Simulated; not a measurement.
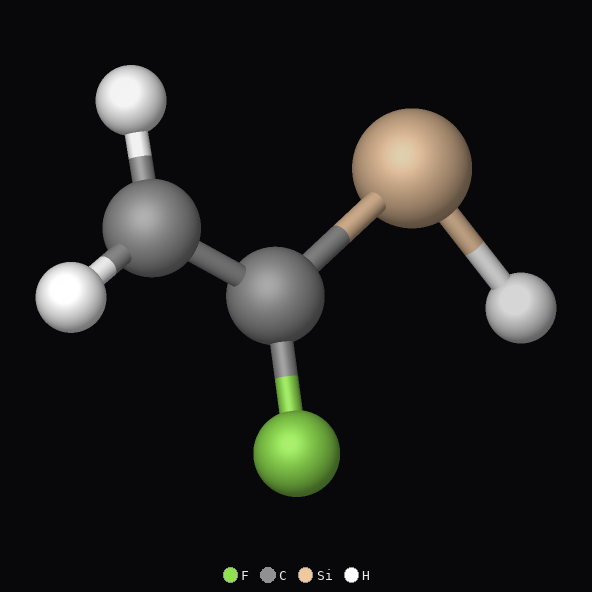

Computed geometry: PBE-D4/def2-SVP optimisation. No frequency run is at hand to confirm it as a minimum. Method: RKS PBE-D4/def2-SVP.

**Estimate the dipole moment.**

1.25 D.

**What is the dispersion correction?**

−13.0 kJ/mol.

Timing: a run of the calculation behind this (7 atoms in its input) took 33 s on 2 threads of Arm Neoverse V2. The host was shared, so the time is rough. The program was a development build.
